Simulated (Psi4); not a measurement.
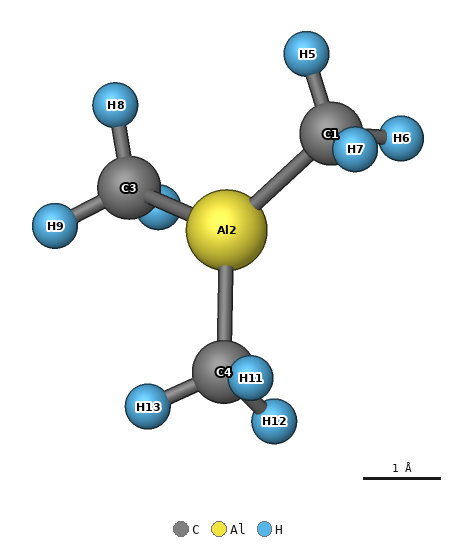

Fig. 1: The structure as given in the input (ball-and-stick view, seen at a tilt; atoms are numbered from 1 in the order of the input). Sticks mark near contacts.

# C3H9Al (charge +1): single-point calculation

The run: single-point calculation of C3H9Al, charge +1, multiplicity 2. Method and program: B97-3c/def2-mTZVP, UKS (Psi4 1.11).

The run did not end well. The geometry was optimised with B97-3c/def2-mTZVP.

Log
```
Psi4 1.11 release

   => Loading Basis Set <=

    Name: DEF2-MTZVP
    Role: ORBITAL
    Keyword: BASIS

   => B973C: Empirical Dispersion <=

        s6 =       1.000000
        s8 =       1.500000
        a1 =       0.370000
        a2 =       4.100000
        s9 =       1.000000

         ---------------------------------------------------------
                                   SCF
                              UKS Reference
                        1 Threads,   1525 MiB Core
         ---------------------------------------------------------

  ==> Geometry <==

    Molecular point group: c1
    Full point group: C1

    Geometry (in Angstrom), charge = 1, multiplicity = 2:

       Center              X                  Y                   Z               Mass
    ------------   -----------------  -----------------  -----------------  -----------------
         C           -0.522546809420     1.709582320812    -0.823231917171    12.000000000000
         AL           0.017624190580    -0.000008679188    -0.013608917171    26.981538530000
         C            1.215323190580    -0.020181679188     1.546881082829    12.000000000000
         C           -0.712511809420    -1.689485679188    -0.708395917171    12.000000000000
         H            0.234062190580     2.487663320812    -0.717407917171     1.007825032230
         H           -1.425323809420     2.098011320812    -0.342979917171     1.007825032230
         H           -0.759834809420     1.620014320812    -1.883806917171     1.007825032230
         H            1.867012190580     0.852565320812     1.596197082829     1.007825032230
         H            1.847964190580    -0.907969679188     1.581919082829     1.007825032230
         H            0.640242190580    -0.023990679188     2.477308082829     1.007825032230
         H           -0.926640809420    -1.651746679188    -1.777041917171     1.007825032230
         H           -1.660060809420    -1.932428679188    -0.218907917171     1.007825032230
         H           -0.054269809420    -2.540873679188    -0.532558917171     1.007825032230

  Running in c1 symmetry.

  Rotational constants: A =      0.16519  B =      0.16453  C =      0.08631 [cm^-1]
  Rotational constants: A =   4952.41822  B =   4932.58438  C =   2587.51895 [MHz]
  Nuclear repulsion =  150.707509067322604

  Charge       = 1
  Multiplicity = 2
  Electrons    = 39
  Nalpha       = 20
  Nbeta        = 19

  ==> Algorithm <==

  SCF Algorithm Type is DF.
  DIIS enabled.
  MOM disabled.
  Fractional occupation disabled.
  Guess Type is SAD.
  Energy threshold   = 1.00e-06
  Density threshold  = 1.00e-06
  Integral threshold = 1.00e-12

  ==> Primary Basis <==

  Basis Set: DEF2-MTZVP
    Blend: DEF2-MTZVP
    Number of shells: 64
    Number of basis functions: 106
    Number of Cartesian functions: 110
    Spherical Harmonics?: true
    Max angular momentum: 2

  ==> DFT Potential <==

   => LibXC <=

    Version 7.1.2

   => Composite Functional: B973C <=

    Deriv               =              1
    GGA                 =           TRUE
    Meta                =          FALSE

    Exchange Hybrid     =          FALSE
    MP2 Hybrid          =          FALSE

   => Exchange-Correlation Functionals <=

   => LibXC Density Thresholds  <==

    XC_GGA_XC_B97_3C:  1.00E-14

   => Molecular Quadrature <=

    Radial Scheme          =       TREUTLER
    Pruning Scheme         =           NONE
    Nuclear Scheme         =       TREUTLER

    Blocking Scheme        =         OCTREE
    BS radius alpha        =              1
    Pruning alpha          =              1
    Radial Points          =             75
    Spherical Points       =            302
    Total Points           =         280608
    Total Blocks           =           2114
    Max Points             =            256
    Max Functions          =            101
    Weights Tolerance      =       1.00E-15

   => Loading Basis Set <=

    Name: (DEF2-MTZVP AUX)
    Role: JKFIT
    Keyword: DF_BASIS_SCF

  ==> Integral Setup <==

  DFHelper Memory: AOs need 0.046 GiB; user supplied 0.495 GiB.
  SCF_SUBTYPE=INCORE selected. In-core MEM_DF algorithm will be used.
  Using in-core AOs.

  ==> MemDFJK: Density-Fitted J/K Matrices <==

    J tasked:                   Yes
    K tasked:                    No
    wK tasked:                   No
    Memory [MiB]:               506
    Algorithm:                 Core
    Schwarz Cutoff:           1E-12
    Mask sparsity (%):       2.7768
    Fitting Condition:        1E-10

   => Auxiliary Basis Set <=

  Basis Set: (DEF2-MTZVP AUX)
    Blend: DEF2-UNIVERSAL-JKFIT
    Number of shells: 167
    Number of basis functions: 515
    Number of Cartesian functions: 602
    Spherical Harmonics?: true
    Max angular momentum: 4

  Cached 100.0% of DFT collocation blocks in 0.623 [GiB].

  Minimum eigenvalue in the overlap matrix is 2.1848373892E-03.
  Reciprocal condition number of the overlap matrix is 3.0848201247E-04.
    Using symmetric orthogonalization.

  ==> Pre-Iterations <==

  SCF Guess: Superposition of Atomic Densities via on-the-fly atomic UHF (no occupation information).

   -------------------------
    Irrep   Nso     Nmo
   -------------------------
     A        106     106
   -------------------------
    Total     106     106
   -------------------------

  ==> Iterations <==

                           Total Energy        Delta E     RMS |[F,P]|

   @DF-UKS iter SAD:  -361.02572119419733   -3.61026e+02   0.00000e+00
   @DF-UKS iter   1:  -360.90889863339021    1.16823e-01   1.21792e-02 DIIS/ADIIS/SHIFT
   @DF-UKS iter   2:  -361.37979439491016   -4.70896e-01   7.89866e-03 DIIS/ADIIS/SHIFT
   @DF-UKS iter   3:  -361.69019920786491   -3.10405e-01   2.10429e-03 DIIS/ADIIS/SHIFT
   @DF-UKS iter   4:  -361.71617864452639   -2.59794e-02   4.84502e-04 DIIS/ADIIS/SHIFT
   @DF-UKS iter   5:  -361.71781679344429   -1.63815e-03   1.29623e-04 DIIS/ADIIS/SHIFT
   @DF-UKS iter   6:  -361.71797108644324   -1.54293e-04   3.12078e-05 DIIS/SHIFT
   @DF-UKS iter   7:  -361.71799809808846   -2.70116e-05   1.95375e-05 DIIS/SHIFT
   @DF-UKS iter   8:  -361.71801404907200   -1.59510e-05   1.50776e-05 DIIS/SHIFT
   @DF-UKS iter   9:  -361.71802516160011   -1.11125e-05   1.36043e-05 DIIS/SHIFT
[... 131 lines of further cycles ...]
   @DF-UKS iter 141:  -361.71810886245061   -1.18489e-08   2.35588e-06 DIIS/SHIFT
   @DF-UKS iter 142:  -361.71810886833202   -5.88142e-09   2.29862e-06 DIIS/SHIFT
   @DF-UKS iter 143:  -361.71810888226969   -1.39377e-08   2.01519e-06 DIIS/SHIFT
   @DF-UKS iter 144:  -361.71810890227698   -2.00073e-08   1.51173e-06 DIIS/SHIFT
   @DF-UKS iter 145:  -361.71810891101580   -8.73882e-09   1.38647e-06 DIIS/SHIFT
   @DF-UKS iter 146:  -361.71810891176540   -7.49594e-10   1.54438e-06 DIIS/SHIFT
   @DF-UKS iter 147:  -361.71810889922568    1.25397e-08   2.07033e-06 DIIS/SHIFT
   @DF-UKS iter 148:  -361.71810888674554    1.24801e-08   2.44159e-06 DIIS/SHIFT
   @DF-UKS iter 149:  -361.71810889593741   -9.19187e-09   2.22711e-06 DIIS/SHIFT
   @DF-UKS iter 150:  -361.71810889261627    3.32113e-09   2.35979e-06 DIIS/SHIFT

PsiException: Could not converge SCF iterations in 150 iterations.

  Failed to converge.

psi4.driver.p4util.exceptions.SCFConvergenceError: Could not converge SCF iterations in 150 iterations.

Printing out the relevant lines from the Psithon --> Python processed input file:
    core.set_global_option("REFERENCE", "uks")
    core.set_global_option("LEVEL_SHIFT", 0.3)
    core.set_global_option("LEVEL_SHIFT_CUTOFF", 1e-09)
    core.set_global_option("D_CONVERGENCE", 1e-06)
    core.set_global_option("MAXITER", 150)
--> energy("b97-3c")

!-------------------------------------------------------!
!                                                       !
!  Could not converge SCF iterations in 150 iterations. !
!                                                       !
!-------------------------------------------------------!

    Psi4 run time: 0:01:49.05
```

The run was set up as follows.

Input file (calc.dat)
```
memory 1600 MB

molecule {
  1 2
  C     -0.490962     1.741371    -0.846836
  Al     0.049209     0.031780    -0.037213
  C      1.246908     0.011607     1.523277
  C     -0.680927    -1.657697    -0.732000
  H      0.265647     2.519452    -0.741012
  H     -1.393739     2.129800    -0.366584
  H     -0.728250     1.651803    -1.907411
  H      1.898597     0.884354     1.572593
  H      1.879549    -0.876181     1.558315
  H      0.671827     0.007798     2.453704
  H     -0.895056    -1.619958    -1.800646
  H     -1.628476    -1.900640    -0.242512
  H     -0.022685    -2.509085    -0.556163
  symmetry c1
}

set reference uks
set level_shift 0.3
set level_shift_cutoff 1e-09
set d_convergence 1e-06
set maxiter 150

energy("b97-3c")
```

Launched with:
```bash
psi4 calc.dat calc.out -n 1
```

Outcome

| quantity | value |
| --- | --- |
| outcome | not converged |
| hardware | 1 thread of Intel Xeon (Granite Rapids), 12 GiB of memory available, shared host |
| wall time | 1.8 min |
| peak memory | 0.92 GiB |

The run did not converge: “Could not converge SCF iterations in 150 iterations.” Its last values are not results. Further notes kept with the run: occupations held by overlap or a lasting level shift; may not be the lowest state.
